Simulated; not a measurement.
GeBrF: several calculations on one system

### Relaxation

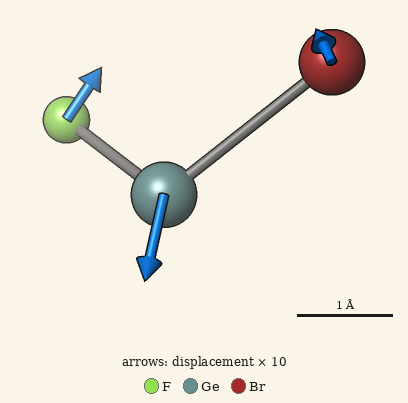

A relaxation of GeBrF (coarse preliminary run). The starting structure is drawn; blue arrows show the displacements, 10 times their true length. The two geometries are superimposed by the best rigid fit.

A ball-and-stick model, seen at a tilt.

Computed with an electronic-structure code, RKS PBE-D4/def2-SVP. Set-up: force threshold 0.03 eV/Å; at most 250 steps.

> Which element moves most?

Germanium: up to 0.10 Å, against 0.07 Å for fluorine.

> What happened in the run?

The atom that moves furthest after the best rigid fit is the Ge atom (0.10 Å). By element the largest moves are Ge 0.10 Å, F 0.07 Å, Br 0.05 Å. Near-neighbour distances that change, for instance: Br–Ge 2.296 → 2.367 Å, F–Ge 1.707 → 1.773 Å. Bond angles that change, for instance: F–Ge–Br 108.0° → 99.9°. The optimiser took 5 steps. The run took roughly 5 core-seconds on a shared host.

### Relaxation

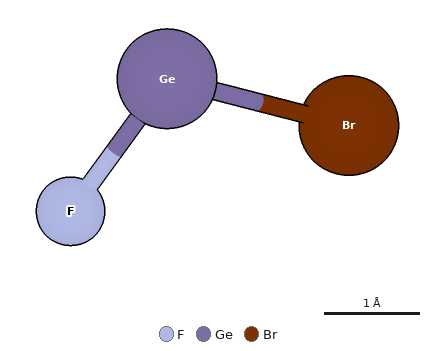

Starting structure of GeBrF. A ball-and-stick model, seen at a tilt.

Level of theory: RKS PBE0-D4/def2-TZVP.

Input
```yaml
crystal:
  periodic: [false, false, false]
  atoms:
    - {symbol: F, position_ang: [-0.763336, 1.276386, -0.287698]}
    - {symbol: Ge, position_ang: [-0.657711, -0.489635, -0.409653]}
    - {symbol: Br, position_ang: [1.410046, -0.851550, 0.684151]}
basis:
  gaussian: {orbitals: def2-TZVP}
hamiltonian: {xc: pbe0, dispersion: d4}
relax: {f_tol: 0.005, max_steps: 200}
```

Q: Predict the outcome.

A: Over 3 accepted moves (4 points after the start) the energy falls by 0.31 kcal/mol. The largest force component goes from 0.62 to 0.0041 eV/Å. The line search rejected the trial step at point 2 of the run, counted from 0. F1 moves most after the best rigid fit: 0.034 Å. By element the largest moves are F 0.034 Å, Br 0.033 Å, Ge 0.001 Å. Near-neighbour distances that change, for instance: Ge2–Br3 2.367 → 2.341 Å, F1–Ge2 1.773 → 1.749 Å.

The structure at the end:

```xyz
3

F    -0.7404    1.2530   -0.2775
Ge   -0.6585   -0.4886   -0.4100
Br    1.3879   -0.8293    0.6743
```

### Scan

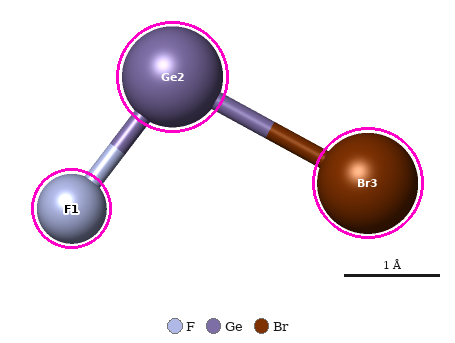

Energy scan for GeBrF, in which the Ge2–Br3 distance and the F1–Ge2 distance are varied on a grid, with the rest of the molecule carried along rigidly. The picture shows the minimum geometry. The ringed atoms are those of the scanned coordinate. A ball-and-stick model, seen face on.

Single-point energies from the program with r2SCAN-D4 in the def2-TZVPP basis, on geometries moved rigidly from the minimum at PBE0-D4/def2-TZVP. Energies are counted from the PBE0-D4/def2-TZVP minimum geometry at the same level.

Input
```yaml
crystal:
  periodic: [false, false, false]
  atoms:
    - {symbol: F, position_ang: [-0.740074, 1.253225, -0.277336]}
    - {symbol: Ge, position_ang: [-0.658657, -0.488357, -0.410040]}
    - {symbol: Br, position_ang: [1.387730, -0.829667, 0.674176]}
basis:
  gaussian: {orbitals: def2-TZVPP}
hamiltonian: {xc: r2scan, dispersion: d4}
```

What energies does the calculation give on a grid with rows 1.920, 2.063, 2.273, 2.518, 2.790, 3.083, 3.394 and columns 1.574, 1.625, 1.699, 1.787, 1.883, 1.988, 2.098 (Ge2–Br3 distance (Å); F1–Ge2 distance (Å))?

Answer. Rows: Ge2–Br3 distance (Å); columns: F1–Ge2 distance (Å); values in kJ/mol.

```csv
,1.574,1.625,1.699,1.787,1.883,1.988,2.098
1.920,255.8,222.4,195.5,186.9,195.6,217.6,248.0
2.063,126.7,95.2,71.1,65.2,76.5,101.0,133.6
2.273,57.1,27.9,6.8,4.2,18.7,46.3,81.7
2.518,61.3,34.2,15.7,16.0,33.4,64.0,102.2
2.790,106.5,80.9,64.6,67.2,87.1,120.1,160.7
3.083,166.5,141.9,127.2,131.6,153.2,188.1,230.5
3.394,226.3,202.5,188.6,194.2,217.0,253.2,296.8
```

In pairs of (Ge2–Br3 distance (Å); F1–Ge2 distance (Å)): the lowest computed point lies at (2.273, 1.787) (4.2 kJ/mol), the highest at (3.394, 2.098) (296.8 kJ/mol).  Over the ranges scanned the energy rises more along the first axis, the Ge2–Br3 distance.

### Energy map

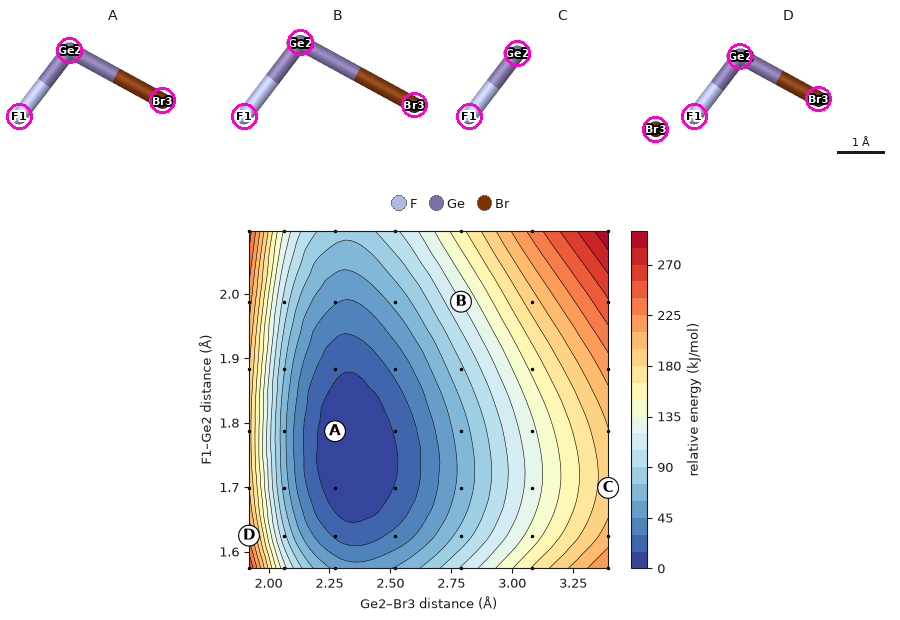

Energy scan for GeBrF, in which the Ge2–Br3 distance and the F1–Ge2 distance are varied on a grid, with the rest of the molecule carried along rigidly. The map is interpolated between the computed points (dots). The lettered frames are marked on it. Style: stick. Shown face on. The ringed atoms are those of the scanned coordinates.

Computed with an electronic-structure code: r2SCAN-D4, basis def2-TZVPP, on geometries moved rigidly from the minimum at PBE0-D4/def2-TZVP. Energies are counted from the PBE0-D4/def2-TZVP minimum geometry at the same level.

Question: What does the map show?

Answer: In pairs of (Ge2–Br3 distance (Å); F1–Ge2 distance (Å)): the lowest computed point lies at (2.273, 1.787) (4.2 kJ/mol), the highest at (3.394, 2.098) (296.8 kJ/mol).  Over the ranges scanned the energy rises more along the first axis, the Ge2–Br3 distance. The frames lie at A (2.273, 1.787): 4.2 kJ/mol, B (2.790, 1.988): 120.1 kJ/mol, C (3.394, 1.699): 188.6 kJ/mol, D (1.920, 1.625): 222.4 kJ/mol.
